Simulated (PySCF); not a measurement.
The calculation's input:

```
{"job": {"kind": "uv", "xc": "B3LYP", "basis": "def2-SVPD", "nstates": 8, "ntriplets": 3}, "charge": 0, "multiplicity": 1}
C      2.393221    -0.735526    -0.444998
Ge     0.783182     0.045517     0.376993
N      0.750408     1.826239    -0.016430
C     -0.882711    -0.686729    -0.440131
F     -0.870344    -2.071322    -0.214490
Ge    -2.598438    -0.022092     0.277198
H      3.290792    -0.451872     0.098241
H      2.488799    -0.390236    -1.471320
H      2.328712    -1.819937    -0.450538
H      0.723675    -0.254625     1.873598
H     -0.015452     2.363747     0.365649
H      1.606280     2.332730     0.158929
H     -0.852462    -0.564825    -1.526589
H     -2.863119     1.373959    -0.191235
H     -2.581661    -0.022181     1.772503
H     -3.708481    -0.913903    -0.178791
```

Launched as:

```sh
OMP_NUM_THREADS=1 python probes_run.py task.json out
```

Geometry: GFN2-xTB.

Level of theory: PySCF 2.14.0, B3LYP/def2-SVPD, SCF density, gas phase.

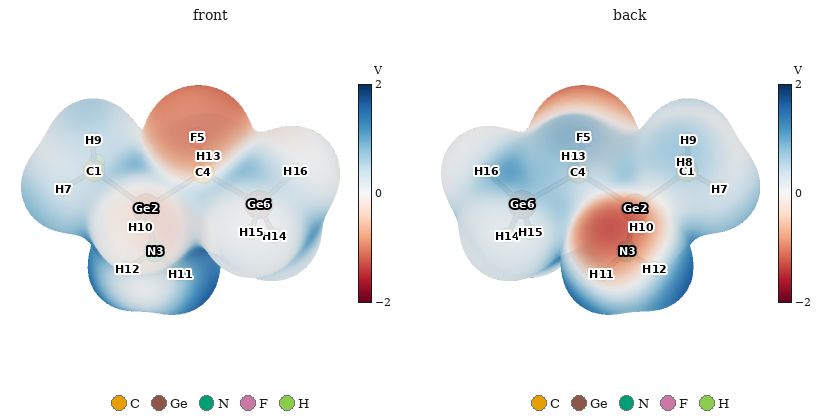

C2H10FGe2N. The molecular electrostatic potential painted on the density surface at 0.002 e/bohr³, seen from the front and from behind; the colour scale runs from red (negative) to blue (positive).

> Where is the surface potential most negative and most positive?

The most negative region (about −1.3 V, or −30 kcal/mol for a unit charge) lies over N3, the most positive (about +1.6 V, or +37 kcal/mol for a unit charge) over Ge2, Ge6, H11 and H12. N3 is a likely acceptor of a hydrogen bond.

> What dipole moment does the calculation give?

Its dipole moment is 1.93 D.

Cost: the TDDFT B3LYP/def2-SVPD run behind this (16 atoms in its input) took 91 s (wall time) on one thread of Arm Neoverse V1, with a peak memory of 0.95 GiB. The host was shared with other jobs, which can slow a run.
